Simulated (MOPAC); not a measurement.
**ZrBr4 (SMILES [Br][Zr]([Br])([Br])[Br]) at PM7-HH**

Aim: the vertical ionisation energy of ZrBr4 at PM7-HH, from 2 runs. 

The calculation is run with MOPAC 23.2.5.

2 further runs of the same task are left out: 2 set aside as unsound or not needed.

## (1) The system as given

ZrBr4: 5 atoms, total charge 0, spin state singlet. As SMILES, `[Br][Zr]([Br])([Br])[Br]`. The shape was relaxed beforehand at PM7-HH.

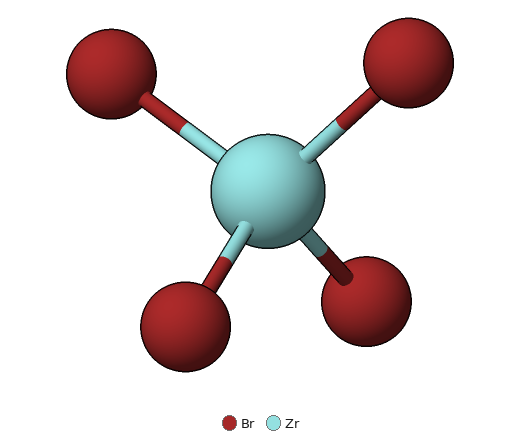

The structure, seen from a chosen angle (bromine red, zirconium light teal).

## (2) The harmonic vibrations at PM7-HH

br4zr.mop reads:

```
FORCE THERMO(298,398,100) PM7-HH THREADS=1 AUX(PRECISION=6)
frequencies of Br4Zr

Br    -1.249841 1    -0.668256 1     2.053357 1
Zr     0.003904 1     0.006776 1     0.001768 1
Br     2.386837 1    -0.710283 1     0.210182 1
Br    -1.020984 1    -1.083392 1    -1.997498 1
Br    -0.099067 1     2.488254 1    -0.259155 1
```

On the command line:

```
$ mopac br4zr.mop
```

br4zr.out:

```text
MOPAC v23.2.5
PM7-HH CALCULATION RESULTS
[...]
           Empirical Formula: Br4 Zr  =     5 atoms
      MOLECULAR POINT GROUP   :   Td
[...]
 DIPOLE           X         Y         Z       TOTAL
 POINT-CHG.    -0.000    -0.002    -0.000     0.002
 HYBRID        -0.000    -0.001    -0.000     0.001
 SUM           -0.001    -0.002    -0.000     0.003
          GRADIENT NORM =   0.03011
[...]
          ZERO POINT ENERGY       1.785 KCAL/MOL
[...]
 FREQUENCY            43.64         Br1 -- Zr2         +32.2% (221.3%)      0.0%
[...]
 FREQUENCY            48.50         Zr2 -- Br3         +25.0% ( 32.9%)      0.0%
[...]
 FREQUENCY           194.09         Br1 -- Zr2         +25.0% ( 46.7%)    100.0%
[...]
 FREQUENCY           275.63         Zr2 -- Br5         +37.2% ( 87.9%)     94.2%
[...]
   TEMP. (K)   PARTITION FUNCTION   H.O.F.    ENTHALPY  HEAT CAPACITY ENTROPY
                                   KCAL/MOL   CAL/MOLE    CAL/K/MOL  CAL/K/MOL
 298.00  VIB.     0.1381D+05                  3853.7095    16.8984    31.8762
         ROT.     0.3081D+06                   888.2803     2.9808    28.0956
         INT.     0.4255D+10                  4741.9898    19.8792    59.9718
         TRA.     0.8051D+28                  1480.4672     4.9680    43.9277
         TOT.                     -153.081    6222.4570    24.8472   103.8995
 298.00  VIB.     0.1381D+05                  3853.7095    16.8984    31.8762
         ROT.     0.3081D+06                   888.2803     2.9808    28.0956
[...]
           FORCE CONSTANT IN CARTESIAN COORDINATES (Millidynes/A)
    ATOM   CHEMICAL       X               Y               Z
   NUMBER   SYMBOL  FORCE CONSTANT  FORCE CONSTANT  FORCE CONSTANT
      1      Br        1.544843        0.047979        0.047979
      2      Zr        2.447114        2.447114        2.447114
      3      Br        0.213881        1.378941        0.047979
      4      Br        0.214388        0.380138        1.046274
      5      Br        0.214621        0.380676        1.045503
[...]
 * JOB ENDED NORMALLY *
[...]
```

Wall time 0.1 s (1 thread of Intel Xeon 6975P-C (Granite Rapids), shared host).

## (3) The doublet cation: the energy at PM7-HH

calc.mop reads:

```
CHARGE=1 1SCF UHF DISP DOUBLET PM7-HH THREADS=1 AUX(PRECISION=6)
energy of Br4Zr

Br -1.249841 1 -0.668256 1 2.053357 1
Zr 0.003904 1 0.006776 1 0.001768 1
Br 2.386837 1 -0.710283 1 0.210182 1
Br -1.020984 1 -1.083392 1 -1.997498 1
Br -0.099067 1 2.488254 1 -0.259155 1
```

On the command line:

```
$ mopac calc.mop
```

calc.out:

```text
MOPAC v23.2.5
PM7-HH CALCULATION RESULTS

 *  PM7        - The PM7 Hamiltonian to be used
 *  DOUBLET    - SPIN STATE DEFINED AS A DOUBLET
 *  UHF        - UNRESTRICTED HARTREE-FOCK CALCULATION
 *
 *
 *
 *                 CHARGE ON SYSTEM = +1
 *
 *
 *
 *  1SCF       - DO 1 SCF AND THEN STOP
 *  THREADS=1  - MULTI-THREADING NOT USED
 *  AUX        - OUTPUT AUXILIARY INFORMATION
 *  DISP       - PRINT DISPERSION AND HYDROGEN BOND ENERGIES
CHARGE=1 1SCF UHF DISP DOUBLET PM7-HH THREADS=1 AUX(PRECISION=6)
 energy of Br4Zr

   ATOM   CHEMICAL          X               Y               Z
  NUMBER   SYMBOL      (ANGSTROMS)     (ANGSTROMS)     (ANGSTROMS)

     1      Br         -1.24984100  *  -0.66825600  *   2.05335700  *
     2      Zr          0.00390400  *   0.00677600  *   0.00176800  *
     3      Br          2.38683700  *  -0.71028300  *   0.21018200  *
     4      Br         -1.02098400  *  -1.08339200  *  -1.99749800  *
     5      Br         -0.09906700  *   2.48825400  *  -0.25915500  *

          CARTESIAN COORDINATES

    NO.       ATOM           X           Y           Z

     1        Br         -1.2498     -0.6683      2.0534
     2        Zr          0.0039      0.0068      0.0018
     3        Br          2.3868     -0.7103      0.2102
     4        Br         -1.0210     -1.0834     -1.9975
     5        Br         -0.0991      2.4883     -0.2592

           Empirical Formula: Br4 Zr  =     5 atoms

      MOLECULAR POINT GROUP   :   Td

 DOUBLET STATE CALCULATION

          UHF CALCULATION, NO. OF ALPHA ELECTRONS =   16
                           NO. OF BETA  ELECTRONS =   15

 -------------------------------------------------------------------------------
 CHARGE=1 1SCF UHF DISP DOUBLET PM7-HH THREADS=1 AUX(PRECISION=6)
 energy of Br4Zr

     1SCF WAS SPECIFIED, SO BFGS WAS NOT USED
     SCF FIELD WAS ACHIEVED

                              PM7-HH CALCULATION

          FINAL HEAT OF FORMATION =         76.80715 KCAL/MOL =     321.36112 KJ/MOL

          TOTAL ENERGY            =     -21833.63254 KCAL/MOL = ELECTRONIC ENERGY + CORE-CORE REPULSION
          ENERGY OF ATOMS         =      21911.86699 KCAL/MOL
                              SUM =         78.23445 KCAL/MOL
          DISPERSION ENERGY       =         -1.42730 KCAL/MOL
                              SUM =         76.80715 KCAL/MOL = FINAL HEAT OF FORMATION

          TOTAL ENERGY            =       -946.79592 EV
          ELECTRONIC ENERGY       =      -2401.06556 EV
          CORE-CORE REPULSION     =       1454.26964 EV
          COSMO AREA              =        182.63 SQUARE ANGSTROMS
          COSMO VOLUME            =        209.11 CUBIC ANGSTROMS

          IONIZATION POTENTIAL    =         13.758154 EV
          ALPHA SOMO LUMO (EV)    =        -13.779 -4.048
          BETA  SOMO LUMO (EV)    =        -13.758 -9.696
          NO. OF ALPHA ELECTRONS  =         16
          NO. OF BETA  ELECTRONS  =         15
          MOLECULAR WEIGHT        =        410.8360         POINT GROUP:  Td

          MOLECULAR DIMENSIONS (Angstroms)

            Atom       Atom       Distance
           Br     5   Br     1     4.07867
           Br     4   Br     3     4.07754
           Br     3   Br     5     2.88339

          SCF CALCULATIONS        =          1

          WALL-CLOCK TIME         =      0.156 SECONDS
          COMPUTATION TIME        =      0.157 SECONDS

   ATOM   CHEMICAL          X               Y               Z
  NUMBER   SYMBOL      (ANGSTROMS)     (ANGSTROMS)     (ANGSTROMS)

     1      Br         -1.24984100  *  -0.66825600  *   2.05335700  *
     2      Zr          0.00390400  *   0.00677600  *   0.00176800  *
     3      Br          2.38683700  *  -0.71028300  *   0.21018200  *
     4      Br         -1.02098400  *  -1.08339200  *  -1.99749800  *
     5      Br         -0.09906700  *   2.48825400  *  -0.25915500  *

                             CARTESIAN COORDINATES

   1   Br       -1.249841000    -0.668256000     2.053357000
   2   Zr        0.003904000     0.006776000     0.001768000
   3   Br        2.386837000    -0.710283000     0.210182000
   4   Br       -1.020984000    -1.083392000    -1.997498000
   5   Br       -0.099067000     2.488254000    -0.259155000

           Empirical Formula: Br4 Zr  =     5 atoms

      MOLECULAR POINT GROUP   :   Td

          ALPHA EIGENVALUES
 -31.51791 -30.91129 -30.79024 -30.69024 -17.27436 -16.89879 -16.66446 -15.32754
 -15.26766 -15.00202 -14.91582 -14.65405 -14.33249 -14.15410 -13.96198 -13.77913
  -4.04843  -4.04128  -3.84179  -2.88353  -2.72883  -2.68355  15.13650  15.59560
  15.69582 240.49636 241.02845 241.39315 243.19118 243.29846 255.42856 256.04239
 256.25674 257.02007 257.07225 258.64987 259.45005 260.11431 260.31093 260.69153
 262.04744 262.20163 262.39639 262.70827 263.46026

           BETA EIGENVALUES
 -30.69609 -30.66614 -30.61790 -30.41751 -16.83971 -16.61252 -15.31687 -15.26178
 -14.93294 -14.84876 -14.51110 -14.03461 -13.99255 -13.84280 -13.75815  -9.69588
  -4.07037  -4.02194  -3.80986  -2.86790  -2.72504  -2.70568  15.07315  15.54703
  15.67650 243.56507 243.74003 244.49154 244.91651 245.11171 256.05453 256.49101
 257.23497 257.44187 257.64873 258.86947 259.79546 260.37542 260.63872 261.17558
 262.10078 262.24751 262.46097 262.81860 263.55981

              NET ATOMIC CHARGES AND DIPOLE CONTRIBUTIONS

  ATOM NO.   TYPE          CHARGE      No. of ELECS.   s-Pop       p-Pop       d-Pop
    1         Br           0.171562        6.8284     1.87715     4.95029     0.00100
    2         Zr           1.819537        2.1805     0.31025     0.14730     1.72291
    3         Br          -0.258635        7.2586     1.88568     5.37213     0.00082
    4         Br          -0.393793        7.3938     1.88862     5.50436     0.00082
    5         Br          -0.338671        7.3387     1.88743     5.45043     0.00082
 DIPOLE           X         Y         Z       TOTAL
 POINT-CHG.    -1.889    -1.639     5.638     6.168
 HYBRID         0.004     0.003    -0.013     0.014
 SUM           -1.885    -1.636     5.624     6.153

          ATOMIC ORBITAL ELECTRON POPULATIONS

     Atom    s        px        py        pz      x^2-y^2     xz        z^2       yz        xy
    1 Br   1.87715   1.54752   1.57461   1.82816   0.00012   0.00017   0.00027   0.00018   0.00026
    2 Zr   0.31025   0.04898   0.04818   0.05015   0.38240   0.34044   0.34550   0.33786   0.31670
    3 Br   1.88568   1.79378   1.84575   1.73260   0.00019   0.00028   0.00008   0.00005   0.00023
    4 Br   1.88862   1.84804   1.85133   1.80499   0.00013   0.00018   0.00025   0.00017   0.00008
    5 Br   1.88743   1.85788   1.75745   1.83510   0.00015   0.00003   0.00007   0.00028   0.00028

                    (SZ)    =    0.500000
                    (S**2)  =    0.759210

          ATOMIC ORBITAL SPIN POPULATIONS

    Atom   Total    s     px     py     pz   x^2-y^2  xz     z^2    yz     xy
         Atomic
    1 Br  0.7773  0.006  0.369  0.357  0.046 -0.000 -0.000 -0.000  0.000 -0.000
    2 Zr -0.0785 -0.004 -0.000 -0.000 -0.001 -0.015 -0.023 -0.007 -0.022 -0.005
    3 Br  0.2081  0.001  0.002  0.043  0.162 -0.000 -0.000 -0.000 -0.000 -0.000
    4 Br  0.0033  0.000  0.002  0.000  0.001 -0.000  0.000 -0.000  0.000 -0.000
    5 Br  0.0899  0.001  0.028  0.012  0.050 -0.000 -0.000 -0.000 -0.000 -0.000

 *                    *
 * JOB ENDED NORMALLY *
 *                    *

 TOTAL JOB TIME:             0.16 SECONDS

 == MOPAC DONE ==
```

It took 0.18 s on 1 thread of Intel Xeon 6975P-C (Granite Rapids), shared host.

## (4) Summary of results

At PM7-HH:

| quantity | value |
| --- | --- |
| run 2, PM7-HH: heat of formation | -153.1 kcal/mol |
| run 2, PM7-HH: lowest harmonic wavenumber | 44 cm⁻¹ |
| run 2, PM7-HH: highest harmonic wavenumber | 276 cm⁻¹ |
| run 2, PM7-HH: zero-point energy | 7.5 kJ/mol |
| doublet cation: total energy | -34.79411 Eh |
| doublet cation: HOMO energy (over α and β) | -13.76 eV |
| doublet cation: LUMO energy (over α and β) | -9.70 eV |
| doublet cation: dispersion energy | -5.97 kJ/mol |
| doublet cation: heat of formation | 76.8 kcal/mol |
| doublet cation: ⟨S²⟩ | 0.759 |
| vertical ionisation energy (to the doublet cation) | 9.969 eV |

**Reading.** The vertical ionisation energy comes to 9.97 eV (962 kJ/mol). All 9 modes (run 2, PM7-HH) are real, so the shape is a minimum at this level.
